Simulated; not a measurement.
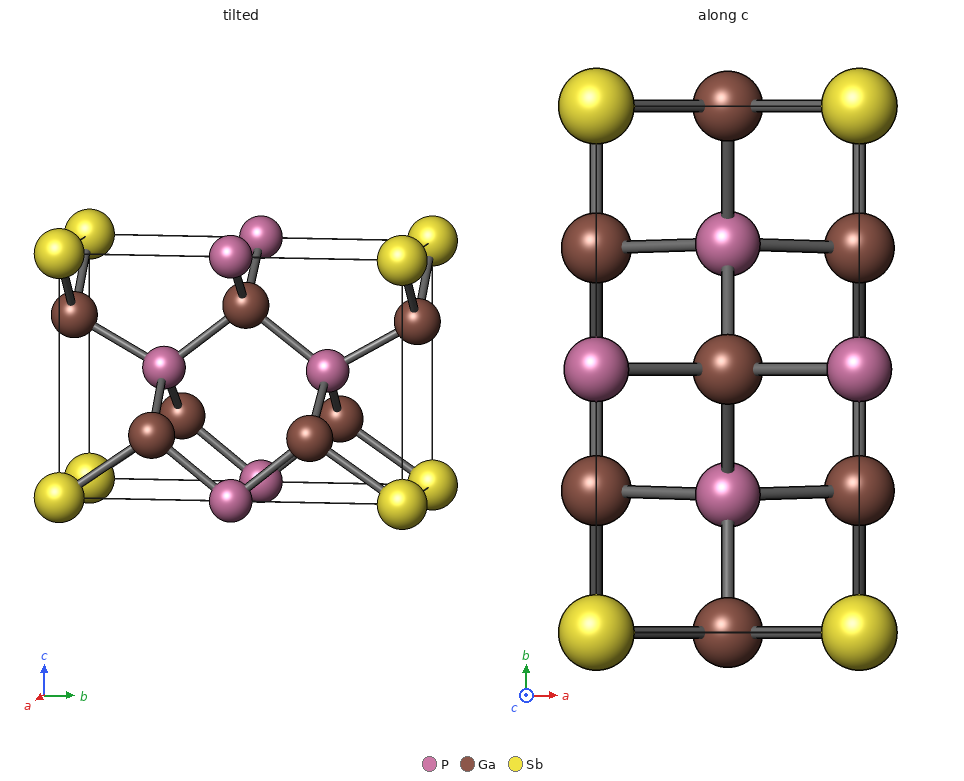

An orthographic ball-and-stick view of the structure, slightly off an axis and along the c axis. The parallelepiped is the conventional unit cell.

Ga₄SbP₃, space group Pmm2 (No. 25), a = 3.973 Å, b = 7.954 Å, c = 5.610 Å, α = 90.00°, β = 90.00°, γ = 90.00°. Its origin is a structure type filled with these elements by a generator (whether the compound takes this form wasn't checked). Earlier steps of the study, as a rule a relaxation of our own, may have changed the cell and positions, so they can lie some per cent off the listed ones. A calculation with the program used it as input.

This one geometry was computed with an electronic-structure code (DFT, plane waves, PAW) at five levels of theory: PBE0, r2SCAN, HSE06, PBE with spin-orbit coupling and PBE. It was relaxed beforehand with r2SCAN.

Which level gives the highest pressure at this volume, and what does that say about its equilibrium volume?

Highest: PBE with spin-orbit coupling (2.3 GPa) and PBE (2.3 GPa), which points to the largest equilibrium volume. Lowest, with the smallest volume: PBE0 (0.3 GPa) and r2SCAN (0.0 GPa). Levels within 0.5 GPa of each other can't be told apart.

How does the band gap change with the level of theory?

PBE with spin-orbit coupling: a gap of 0.50 eV, direct; PBE: a gap of 0.52 eV, indirect; r2SCAN: a gap of 0.85 eV, indirect; HSE06: a gap of 1.22 eV, indirect; PBE0: a gap of 1.87 eV, indirect.

Collect the results in a table.

| level | cutoff (eV) | k-mesh of the run's cell | gap (eV) | pressure (GPa) |
| --- | --- | --- | --- | --- |
| PBE0 | 420 | 4×2×4 | 1.87 | 0.3 |
| r2SCAN | 500 | 6×4×4 | 0.85 | 0.0 |
| HSE06 | 420 | 4×2×4 | 1.22 | 0.6 |
| PBE with spin-orbit coupling | 420 | 6×4×4 | 0.50 | 2.3 |
| PBE | 420 | 6×4×4 | 0.52 | 2.3 |

Gaps are taken on the k-mesh, the band path or extra points of each run.

Cost: 5 timed runs behind this (inputs of 8 atoms) took 18 s to 2.4 min of wall time each (median 69 s), on 4 threads of Arm Neoverse V2. Among them: r2SCAN single point, 18 s; PBE band structure, 21 s; HSE06 single point, 2.1 min; PBE0 single point, 2.4 min. Launch command: `dft run input.yaml --threads 4 --pin off --max-ram 6451MiB --backend cpu --events-out ev --progress --plain --runs-dir out`. This isn't a like-for-like benchmark. The hosts were shared with other jobs. The program was a development build.
